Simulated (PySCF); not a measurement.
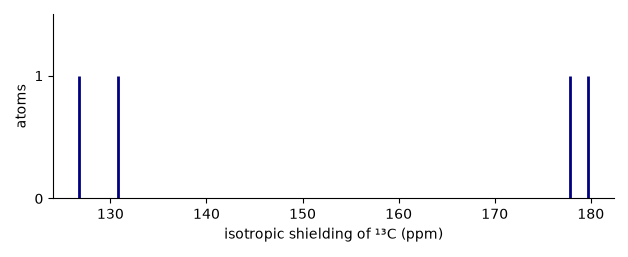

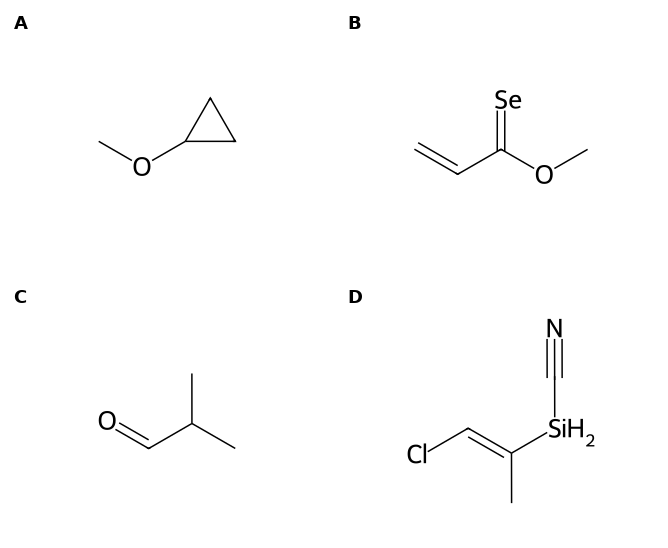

The sticks are computed shieldings of one of the molecules, for one fixed geometry (PBE0-D3(BJ)/def2-SVP) without averaging over rotations. Low shielding means a high chemical shift. Method: GIAO PBE0/pcSseg-1 NMR shielding, non-relativistic, IEF-PCM acetone (PySCF 2.14.0).

**Match the spectrum to a structure.**

A, `COC1CC1`. Its 4 C atoms give lines at 126.7, 130.8, 177.8, 179.7 ppm.

Cost: 4 timed runs behind this (PBE0/pcSseg-1 NMR shielding; inputs of 12 to 13 atoms) needed 28 to 46 s of wall time each, on one thread (processor not recorded).
